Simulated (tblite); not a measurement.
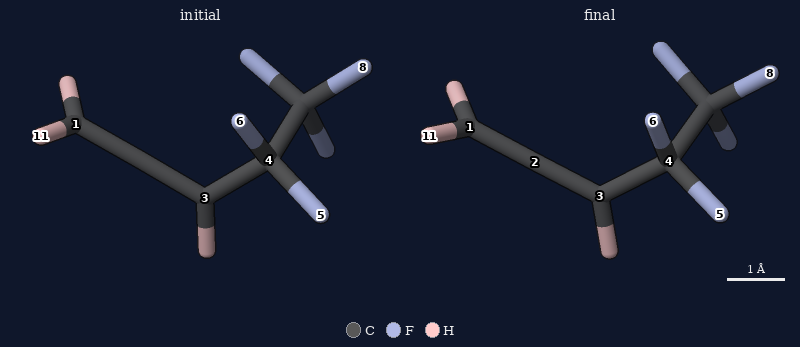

The structure of C₅H₃F₅ before (left) and after (right) a relaxation, at one scale.

Style: stick. Shown from a free direction.

Method: GFN2-xTB geometry optimisation, gas phase in tblite 0.8.0. 

Question: Summarise the run.

Answer: The atom that moves furthest after the best rigid fit is an F atom (0.28 Å). Largest moves by element: F 0.28 Å, H 0.25 Å, C 0.13 Å. Near-neighbour distances that change, for instance: C–F 1.391 → 1.336 Å, C–F 1.376 → 1.329 Å, C–F 1.384 → 1.354 Å, C–C 1.318 → 1.288 Å. Bond angles that change, for instance: H–C–H 129.4° → 117.0°, C–C–H 126.5° → 114.7°, C–C–C 114.5° → 122.1°. Over 61 geometry steps the energy falls by 0.617 eV.
